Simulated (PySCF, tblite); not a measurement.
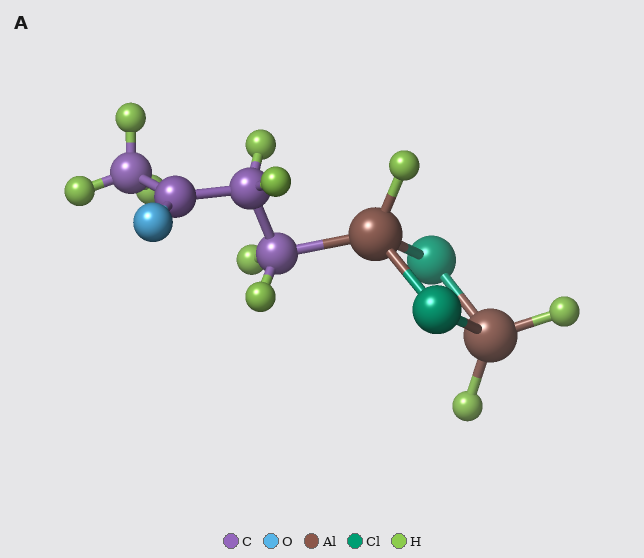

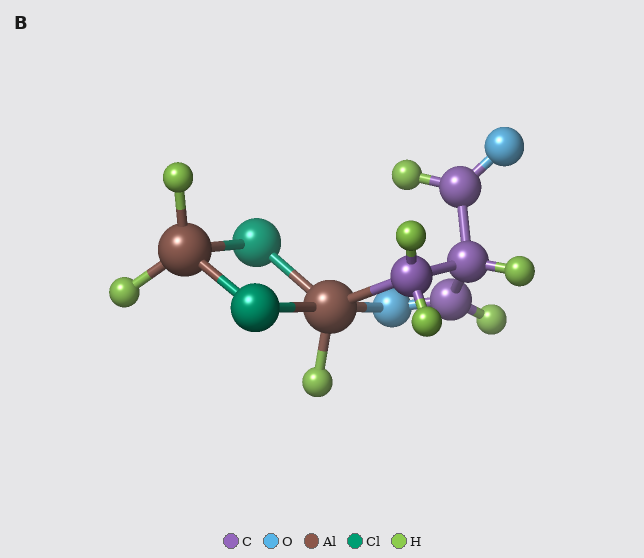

Two related species, optimised with GFN2-xTB; properties computed with PySCF 2.14.0. Both: charge 0, singlet.

Question. Identify both.

Answer. A is C4H10Al2Cl2O, B is C4H8Al2Cl2O2.

Compare them. With PBE0/pcSseg-1: dipole moment (D), HOMO–LUMO gap (eV), HOMO energy (Kohn–Sham orbital) (eV).

```
                            quantity      A      B
                   dipole moment (D)   2.61   4.16
                  HOMO–LUMO gap (eV)   6.30   4.62
HOMO energy (Kohn–Sham orbital) (eV)  −7.05  −7.71
```

Each is one conformer, and GFN2-xTB frequency runs at these geometries show minima.

The geometry is semi-empirical. Around Al such bond lengths and angles can be off by a tenth of an ångström or more and by several degrees, and values that hang on the shape move with them.

Wall times with 18 to 19 atoms in the input: PBE0/pcSseg-1 NMR shielding in PySCF (2 runs), 1.9 to 2.1 min each. They ran on one thread of Arm Neoverse N1. The hosts were shared, so the times are rough.
